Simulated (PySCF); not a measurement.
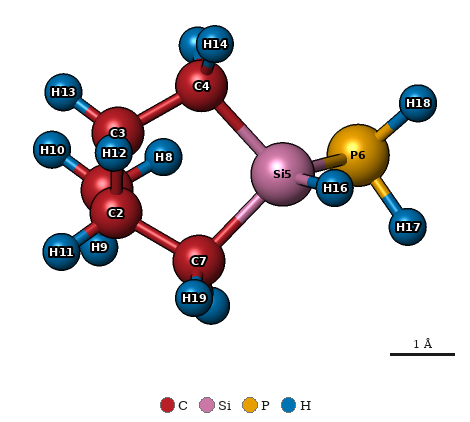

Figure 1. The structure as given in the input (ball-and-stick view, seen at a tilt; atoms are numbered from 1 in the order of the input). Bond lengths as drawn: C–C 1.53 Å, C–H 1.09 to 1.10 Å, C–Si 1.91 Å, H–P 1.38 Å, H–Si 1.48 Å and P–Si 2.25 Å.

# NMR shielding calculation of C5H13PSi

C5H13PSi, computed with GIAO BHandHLYP/cc-pVDZ NMR shielding, non-relativistic, IEF-PCM chloroform (PySCF 2.14.0).

The geometry comes from this level: GFN2-xTB. It belongs to a series of runs on one base structure; here: solvent chloroform; BHandHLYP/cc-pVDZ; grid level 4; conv 1e-07. Figures and captions count atoms from 1; the log counts them from 0 in places.

**Input**
```
{"job": {"kind": "nmr", "xc": "BHandHLYP", "basis": "cc-pVDZ", "solvent": "chloroform", "pop": true, "scf": {"conv": 1e-07}, "grid": 4}, "charge": 0, "multiplicity": 1}
C     -1.534400    -1.009214    -0.739729
C     -1.296287    -0.160468     0.505388
C     -1.062244     1.309729     0.146591
C      0.297883     1.463519    -0.533606
Si     1.405250     0.209457     0.380982
P      2.442445    -1.153691    -1.071973
C     -0.054887    -0.653144     1.256657
H     -0.635770    -1.052145    -1.352414
H     -1.799530    -2.026937    -0.459692
H     -2.345853    -0.598892    -1.337942
H     -2.182314    -0.235451     1.147334
H     -1.062487     1.893326     1.069760
H     -1.868128     1.687644    -0.485772
H      0.645958     2.491827    -0.463565
H      0.221087     1.226457    -1.594780
H      2.305529     0.859535     1.352769
H      3.120888    -1.857372    -0.093836
H      3.511682    -0.302302    -1.280477
H     -0.105396    -0.340455     2.299262
H     -0.008573    -1.740743     1.252007
```

The first line tells a small driver script what to run in PySCF; the rest is the geometry in Å.

Command:
```bash
OMP_NUM_THREADS=1 python <driver script> task.json out
```

**Log**
```
final grid: 405240 points
cycle   1  E = -829.0451232584  dE =  8.606e-01  |g| = 3.532e-01  |ddm| = 7.537e+00
cycle   2  E = -829.0657975477  dE = -2.067e-02  |g| = 2.656e-01  |ddm| = 1.262e+00
cycle   3  E = -829.0845148082  dE = -1.872e-02  |g| = 4.943e-02  |ddm| = 5.299e-01
cycle   4  E = -829.0851683735  dE = -6.536e-04  |g| = 1.566e-02  |ddm| = 1.136e-01
cycle   5  E = -829.0852359603  dE = -6.759e-05  |g| = 2.078e-03  |ddm| = 3.775e-02
cycle   6  E = -829.0852372541  dE = -1.294e-06  |g| = 5.741e-04  |ddm| = 5.049e-03
cycle   7  E = -829.0852373661  dE = -1.120e-07  |g| = 1.489e-04  |ddm| = 1.811e-03
cycle   8  E = -829.0852373747  dE = -8.617e-09  |g| = 3.521e-05  |ddm| = 5.066e-04
converged SCF energy = -829.0852373747

GIAO shielding tensors (ppm)
atom      isotropic    diamagn.    paramagn.     s11        s22        s33       span
  0 C      176.530     246.333     -69.803    154.526    176.880    198.183     43.657
  1 C      162.102     243.527     -81.425    145.422    166.929    173.955     28.533
  2 C      162.649     245.290     -82.641    141.659    162.987    183.301     41.642
  3 C      188.734     244.436     -55.702    174.994    187.662    203.545     28.551
  4 Si     435.167     884.470    -449.303    388.925    455.041    461.535     72.610
  5 P      660.955     968.080    -307.125    611.692    658.744    712.431    100.739
  6 C      178.967     244.729     -65.762    165.206    170.610    201.085     35.879
  7 H       30.758      33.277      -2.519     25.449     32.473     34.352      8.903
  8 H       30.953      30.320       0.634     26.946     28.195     37.720     10.774
  9 H       31.167      30.333       0.834     26.461     28.378     38.663     12.202
 10 H       29.542      30.505      -0.963     25.715     26.261     36.651     10.937
 11 H       30.438      31.276      -0.838     25.449     28.219     37.646     12.196
 12 H       30.027      30.510      -0.483     25.254     27.742     37.085     11.831
 13 H       30.877      29.948       0.928     25.798     28.330     38.503     12.705
 14 H       31.091      31.895      -0.804     27.454     28.698     37.120      9.666
 15 H       27.282      31.291      -4.009     23.200     25.077     33.568     10.368
 16 H       31.042      30.137       0.905     25.418     28.158     39.549     14.131
 17 H       30.972      29.770       1.202     25.358     27.880     39.677     14.318
 18 H       30.882      30.975      -0.093     25.600     28.035     39.011     13.411
 19 H       31.280      31.970      -0.690     27.939     29.042     36.860      8.921
```

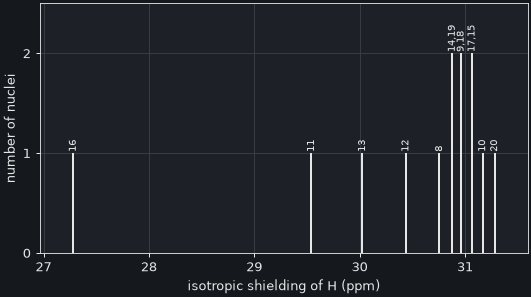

Figure 2. Isotropic shieldings of the hydrogen nuclei in this fixed geometry, labelled by atom number; shielding grows to the right, so chemical shift grows to the left. The least shielded is H16 (27.3 ppm), the most shielded H20 (31.3 ppm).

**Key numbers**

| quantity | value |
| --- | --- |
| outcome | converged |
| total energy | −829.085237 hartree |
| HOMO | −8.22 eV |
| LUMO | 1.88 eV |
| dipole moment | 1.01 D |
| isotropic shielding, C | 162.1 to 188.7 ppm |
| isotropic shielding, Si | 435.2 ppm |
| isotropic shielding, P | 661.0 ppm |
| isotropic shielding, H | 27.3 to 31.3 ppm |
| hardware | 1 CPU thread, shared host |
| wall time | 95 s |
| peak memory | 1.1 GiB |

**Remarks**

Settings chosen away from the usual ones: solvent chloroform; BHandHLYP/cc-pVDZ; grid level 4; conv 1e-07.

Hardware: one thread of Arm Neoverse N1. The machine was shared with other jobs.
